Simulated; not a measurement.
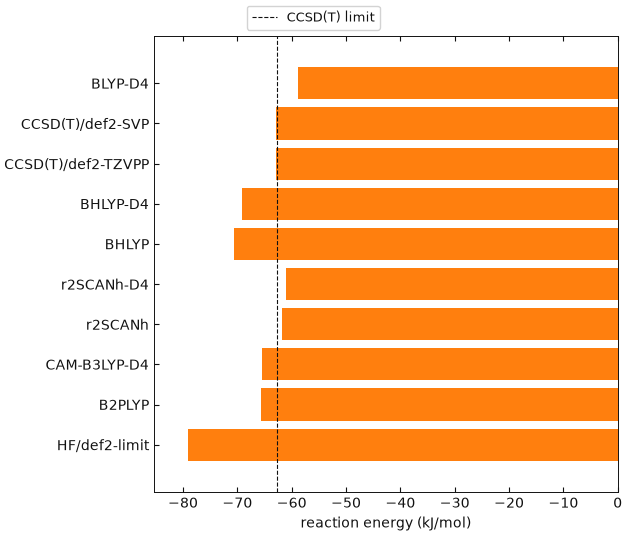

Electronic reaction energy of C₃H₁₀Si₂ ([SiH3]CC1C[SiH2]1) + GeNH₅ ([NH2][GeH3]) → GeSiNH₇ ([SiH3][NH][GeH3]) + C₃H₈Si (CC1C[SiH2]1) (SMILES in brackets) at several levels (functionals in def2-TZVPP unless a basis is named), isolated molecules at PBE0-D4 triple-zeta geometries, minima by their frequencies, no zero-point or thermal terms. The line is frozen-core CCSD(T) at the basis limit (MP2 extrapolated from triple and quadruple zeta, plus CCSD(T) less MP2 in a smaller set). B2PLYP holds a correlation term that converges slowly with the basis, so part of the distance to the limit is basis error. No dispersion term is added to BHLYP, r2SCANh and B2PLYP. The distance of CCSD(T)/def2-SVP and CCSD(T)/def2-TZVPP to the limit includes basis error.

Question: What range do the values span, the line included?

Answer: From −79.1 kJ/mol (HF/def2-limit) to −58.9 kJ/mol (BLYP-D4).

Question: Give the values.

Answer:
```
             level  kJ/mol  less CCSD(T) limit
           BLYP-D4   −58.9                 3.9
  CCSD(T)/def2-SVP   −63.0                −0.2
CCSD(T)/def2-TZVPP   −62.9                −0.1
          BHLYP-D4   −69.1                −6.3
             BHLYP   −70.7                −7.9
        r2SCANh-D4   −61.0                 1.8
           r2SCANh   −61.8                 1.0
      CAM-B3LYP-D4   −65.4                −2.7
            B2PLYP   −65.7                −2.9
     HF/def2-limit   −79.1               −16.3
     CCSD(T) limit   −62.8                 0.0
```

Note: no scalar relativity up to krypton; outer-core shells are correlated without core-valence functions, which makes the correlated values less sure; one conformer of each flexible molecule.
